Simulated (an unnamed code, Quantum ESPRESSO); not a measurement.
# WSi2N4, 1 layer against a metal electrode: the electrode's level over the Fermi level at a withheld member of a series

**Set-up.** Quantum ESPRESSO 7.5, PBE, GBRV ultrasoft. The slab is relaxed neutral under PBE-D3(BJ), then held. ESM with bc3: vacuum below and a metal electrode about 6 Å above the top atoms. Fermi-Dirac smearing of 0.004 Ry and a dense mesh. Charges are set per cell from the starting area. The series steps the charge of the slab (positive: electrons removed).

```
charge of the slab  electrode's level over the Fermi level (eV)
     1 ×10¹³ e/cm²                                        6.307
     2 ×10¹³ e/cm²                                        7.380
   4.5 ×10¹³ e/cm²                                       10.023
     6 ×10¹³ e/cm²                                       11.605
     7 ×10¹³ e/cm²                                       12.661
     8 ×10¹³ e/cm²                                       13.717
```

To predict: What is the electrode's level over the Fermi level at 3 ×10¹³ e/cm²?

**Worked estimate.** The rows at 2 ×10¹³ e/cm² and 4.5 ×10¹³ e/cm² give a slope of (10.023 − (7.380))/(4.5 − (2)) = 1.057, so a straight line gives 8.437 eV. A parabola through these and the row at 1 ×10¹³ e/cm² gives 8.444 eV.

What the calculation gave: 8.439 eV. The line misses by −0.002 and the parabola by +0.005 eV. Both misses are under 5 % of the step from the nearer row.

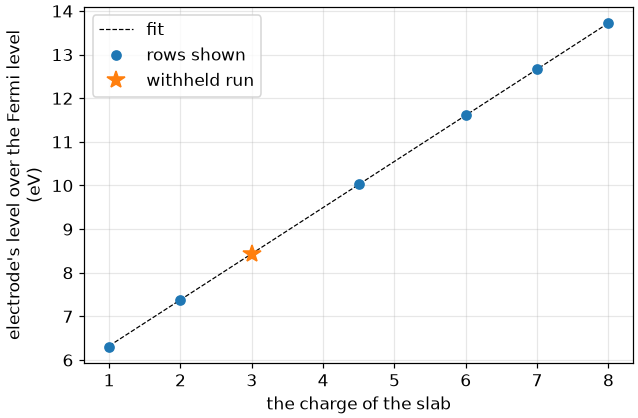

The rows shown, the fit and the withheld run.

Caveats: Vacuum fills the gap; ions don't answer the charge; added electrons can spill towards the electrode at the most negative charges. Charges count on the starting cell, which the relaxation changed by some per cent. Members without a usable value, or on the other side of zero field or charge, are not listed.

Measured cost of this study's runs, whether or not they are used above (Quantum ESPRESSO's pw.x, SCF, PBE, Si2WN4, 7 atoms, k-mesh 30×30×1, cutoff 40 Ry): 10 runs, 82 s to 1.9 min each, on 4 MPI ranks of Intel Xeon 6975P-C (Granite Rapids), shared host.

[Logs are printed without paths, hosts, clocks, repeated set-up lines and the standing remarks that a program may print on its own settings, such as how far it seeks lower states.]
